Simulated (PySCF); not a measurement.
# One shape, several levels: C3H3N (acrylonitrile)

We compute a comparison of 6 runs (B2PLYP/6-311+G**, B3LYP/6-311+G**, M06-2X/6-311+G**, revPBE/6-311+G**, wB97X/6-311+G**, SCS-MP2/6-311+G**) of C3H3N (acrylonitrile). 

Program for the calculation: PySCF 2.14.0.

1 further run of the same task is left out (set aside as unsound or not needed).

## 1. The structure to begin with

C3H3N has 7 atoms, charge 0, and is taken as a singlet. As SMILES, `C=CC#N`. The coordinates come from a PBE0-D4/def2-TZVP relaxation.

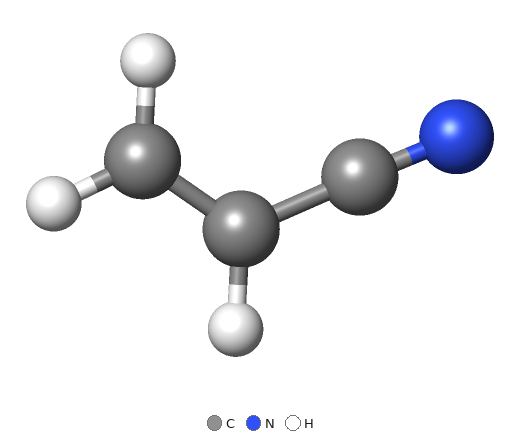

Viewed from a chosen angle; carbon grey, nitrogen blue, hydrogen white.

## 2. The energy at B2PLYP/6-311+G(d,p) (run 1)

Contents of calc.py:

```python
# C=CC#N
from pyscf import gto, dft, mp

mol = gto.M(
    atom='''
C       -0.540840       0.829550      -0.350560
C        0.371580       0.105220       0.289410
C        0.413320      -1.315880       0.218830
N        0.465120      -2.465750       0.175380
H       -1.304630       0.366690      -0.963300
H       -0.540500       1.909410      -0.272510
H        1.135950       0.570750       0.902750
''',
    charge=0,
    basis='6-311+g**',
    verbose=3,
    max_memory=1860,
)

mf = dft.RKS(mol, xc='0.53*HF + 0.47*B88, 0.73*LYP')
mf.conv_tol = 1e-10
mf.grids.level = 5
mf.kernel()
if not mf.converged:
    mf = mf.newton().run(mf.mo_coeff, mf.mo_occ)

pt = mp.MP2(mf, frozen=4).run()
etot = mf.e_tot + 0.27 * pt.e_corr
print('PT2 part  %.8f' % (0.27 * pt.e_corr))
print('E(%s) = %.9f' % ('B2PLYP', etot))
```

The run is started by

```sh
$ OMP_NUM_THREADS=1 python calc.py
```

Output:

```text
converged SCF energy = -170.518063917889
E(RMP2) = -171.233946009514  E_corr = -0.715882091624918
E(SCS-RMP2) = -171.218835076984  E_corr = -0.700771159094851
PT2 part  -0.19328816
E(B2PLYP) = -170.711352083
```

Wall time 21 s (1 thread of Arm Neoverse V1, shared host); peak memory 0.54 GiB.

## 3. A single-point energy at B3LYP/6-311+G(d,p) (run 2)

Contents of run.py:

```python
from pyscf import gto, dft

mol = gto.M(
    atom='''
C   -0.540840   0.829550  -0.350560
C    0.371580   0.105220   0.289410
C    0.413320  -1.315880   0.218830
N    0.465120  -2.465750   0.175380
H   -1.304630   0.366690  -0.963300
H   -0.540500   1.909410  -0.272510
H    1.135950   0.570750   0.902750
''',
    basis='6-311+g**',
    max_memory=1860,
    verbose=4,
    charge=0,
)

myscf = dft.RKS(mol, xc='b3lyp')
myscf.conv_tol = 1e-10
myscf.grids.level = 5
myscf.kernel()
if not myscf.converged:
    myscf = myscf.newton().run(myscf.mo_coeff, myscf.mo_occ)

e_tot = myscf.e_tot
print('Final energy', e_tot)
```

The run is started by

```sh
$ OMP_NUM_THREADS=1 python run.py
```

Output:

```text
PySCF version 2.14.0

[... 77 lines left out ...]
converged SCF energy = -170.882774716584
Final energy -170.88277471658407
```

It took 28 s on 1 thread of Arm Neoverse V1, shared host; peak memory 0.53 GiB.

Run 3 isn't shown in full; the table further down has it.

## 4. The energy at revPBE/6-311+G(d,p) (run 4)

Contents of calc.py:

```python
# C=CC#N
from pyscf import gto, dft

mol = gto.M(
    atom='''
C       -0.540840       0.829550      -0.350560
C        0.371580       0.105220       0.289410
C        0.413320      -1.315880       0.218830
N        0.465120      -2.465750       0.175380
H       -1.304630       0.366690      -0.963300
H       -0.540500       1.909410      -0.272510
H        1.135950       0.570750       0.902750
''',
    basis='6-311+g**',
    verbose=3,
    max_memory=1860,
)

mf = dft.RKS(mol, xc='revpbe')
mf.grids.level = 5
mf.conv_tol = 1e-10
mf.kernel()
if not mf.converged:
    mf = mf.newton().run(mf.mo_coeff, mf.mo_occ)

energy = mf.e_tot
print('E = %.10f Eh' % energy)
```

The run is started by

```sh
$ OMP_NUM_THREADS=1 python calc.py
```

Output:

```text
converged SCF energy = -170.834153469705
E = -170.8341534697 Eh
```

Wall time 23 s (1 thread of Arm Neoverse V1, shared host); peak memory 0.53 GiB.

Run 5 isn't shown in full; the table further down has it.

## 5. The energy at SCS-MP2/6-311+G(d,p) (run 6)

Contents of job.py:

```python
from pyscf import gto, mp

mol = gto.M(
    atom='''
C     -0.540840     0.829550    -0.350560
C      0.371580     0.105220     0.289410
C      0.413320    -1.315880     0.218830
N      0.465120    -2.465750     0.175380
H     -1.304630     0.366690    -0.963300
H     -0.540500     1.909410    -0.272510
H      1.135950     0.570750     0.902750
''',
    spin=0,
    verbose=3,
    max_memory=1860,
    basis='6-311+g**',
)

myscf = mol.RHF()
myscf.conv_tol = 1e-10
myscf.kernel()
if not myscf.converged:
    myscf = myscf.newton().run(myscf.mo_coeff, myscf.mo_occ)

pt = mp.MP2(myscf, frozen=4).run()
e_tot = myscf.e_tot + 1.2 * pt.e_corr_os + pt.e_corr_ss / 3
print(f'total energy: {e_tot:.8f} hartree')
```

The run is started by

```sh
$ OMP_NUM_THREADS=1 python job.py
```

Output:

```text
converged SCF energy = -169.80973089239
E(RMP2) = -170.381935849482  E_corr = -0.572204957091858
E(SCS-RMP2) = -170.370936948488  E_corr = -0.561206056097861
total energy: -170.37093695 hartree
```

Run time: 3.6 s. Hardware: 1 thread of Arm Neoverse V1, shared host; peak memory 0.28 GiB.

## 6. The series

```
run              level  frozen core orbitals  integration grid  energy (Eh)  dipole moment (D) of the reference  HOMO energy (eV)  LUMO energy (eV)  wall time
  1   B2PLYP/6-311+G**                     4                 5  -170.711352                                4.18             -9.36             -0.38       21 s
  2    B3LYP/6-311+G**                     –                 5  -170.882775                                4.04             -8.27             -1.98       28 s
  3   M06-2X/6-311+G**                     –                 5  -170.803122                                4.05             -9.70             -0.87       57 s
  4   revPBE/6-311+G**                     –                 5  -170.834153                                3.91             -7.31             -2.64       23 s
  5    wB97X/6-311+G**                     –                 5  -170.824807                                4.10            -10.81              0.40       33 s
  6  SCS-MP2/6-311+G**                     4                 –  -170.370937                                4.38            -10.89              1.52      3.6 s
```

## 7. Results

```
                                          quantity          value
                               run 6: total energy  -170.37094 Eh
       run 6: dipole moment (Hartree–Fock density)         4.38 D
        run 6: HOMO energy (Hartree–Fock orbitals)      -10.89 eV
        run 6: LUMO energy (Hartree–Fock orbitals)        1.52 eV
      run 6: HOMO–LUMO gap (Hartree–Fock orbitals)       12.41 eV
run 6: correlation energy (4 core orbitals frozen)     -561.2 mEh
```

**Reading.** Over runs 1, 2, 3, 4, 5 the dipole moment (its size) runs from 3.91 D (revPBE/6-311+G**) to 4.18 D (B2PLYP/6-311+G**). A double hybrid's value is that of its SCF part. Over runs 1, 2, 3, 4, 5 the HOMO–LUMO gap runs from 4.67 eV (revPBE/6-311+G**) to 11.21 eV (wB97X/6-311+G**). Totals of different functionals can't be ranked against each other. All runs together took 2.7 min, the longest 57 s.
